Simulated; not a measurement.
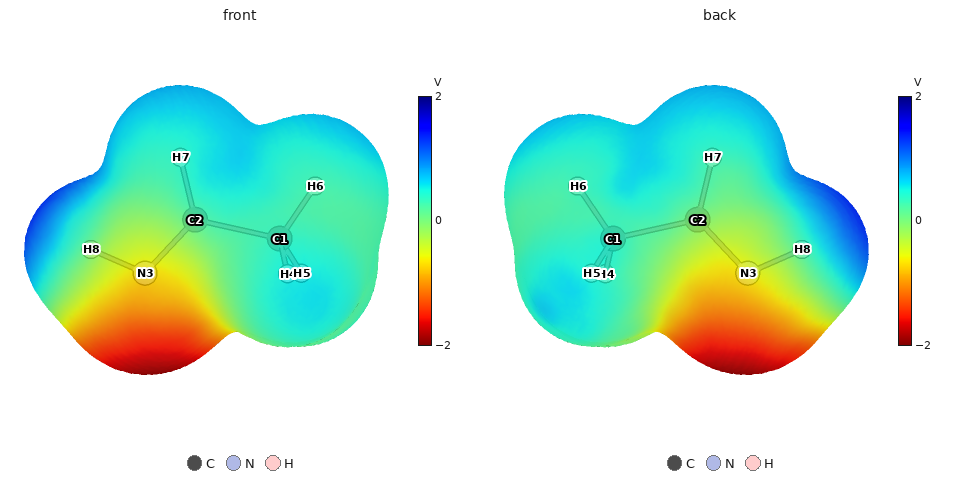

The picture shows: C₂H₅N. The molecular electrostatic potential painted on the density surface at 0.002 e/bohr³, seen from the front and from behind; red is negative and blue positive.

These are results of RKS B3LYP/cc-pVDZ, not measurements.

Input

```
crystal:
  periodic: [false, false, false]
  atoms:
    - { symbol: C, position_ang: [-0.48771, 0.62143, -0.27975] }
    - { symbol: C, position_ang: [0.59501, -0.15018, 0.41712] }
    - { symbol: "N", position_ang: [0.78184, -1.38877, 0.3998] }
    - { symbol: H, position_ang: [-0.42905, 0.44896, -1.35447] }
    - { symbol: H, position_ang: [-1.46353, 0.27082, 0.05645] }
    - { symbol: H, position_ang: [-0.40811, 1.68692, -0.08702] }
    - { symbol: H, position_ang: [1.30389, 0.4273, 1.00421] }
    - { symbol: H, position_ang: [1.58394, -1.70919, 0.94408] }
basis:
  gaussian: { orbitals: cc-pVDZ }
hamiltonian:
  xc: b3lyp
relax:
  f_tol: 0.015
  max_steps: 40
output:
  orbitals: {}
```

Run with:

```sh
dft run input.yaml --threads 1 --pin off --max-ram 2048MiB --backend cpu --events-out ev --progress --plain --runs-dir out
```

The fields are those of the relaxed geometry.

**Describe the electrostatic potential map.**

The most negative region (about −1.9 V) lies over N3, the most positive (about +1.3 V) over H8. N3 is a likely acceptor of a hydrogen bond.

Cost: the B3LYP/cc-pVDZ relaxation behind this (8 atoms in its input) took 9.5 s of wall time on one thread (processor not recorded). The program was a development build.
